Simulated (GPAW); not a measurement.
# Eigenchannels: Ga chain with a Li atom on top of one atom

The transmission of a Ga chain with a Li atom on top of one atom is taken apart here into eigenchannels, independent ways through the junction (PBE in GPAW, DZP basis). They are numbered by size at each energy, so that one number can stand for different waves at different energies. The atoms stand where they were built, without relaxation. Both spins are treated alike.

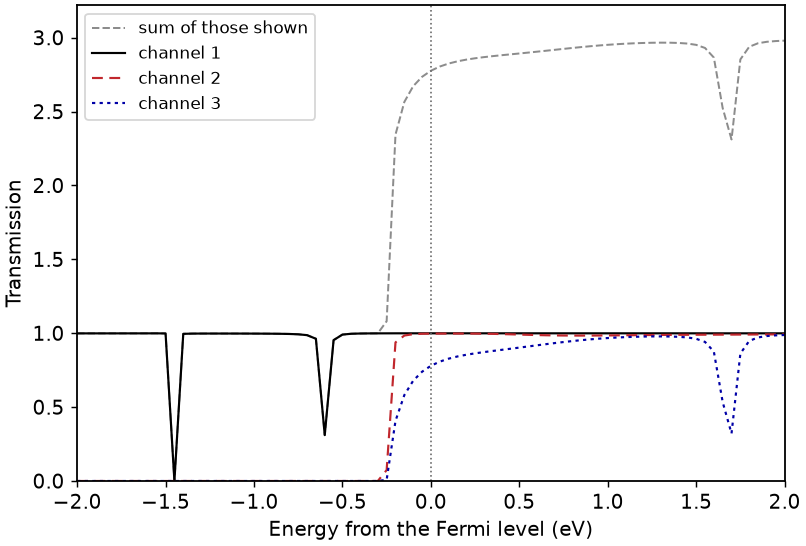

At the Fermi level channel 1, channel 2 and channel 3 pass 1.00, 1.00 and 0.78 of an electron wave for each spin. In this window channel 2 passes more than a tenth only from −0.20 eV on. The leads are straight, evenly spaced chains, which a free chain of such atoms needn't be.

Unless a measurement is named, the values are calculated.

Cost of the run (GPAW, transmission, PBE, LCAO, LiGa11, 12 atoms, k-mesh 1×1×3, basis dzp, transverse mesh 1×1): 39 s of wall time on 1 thread of Arm Neoverse V1, shared host.
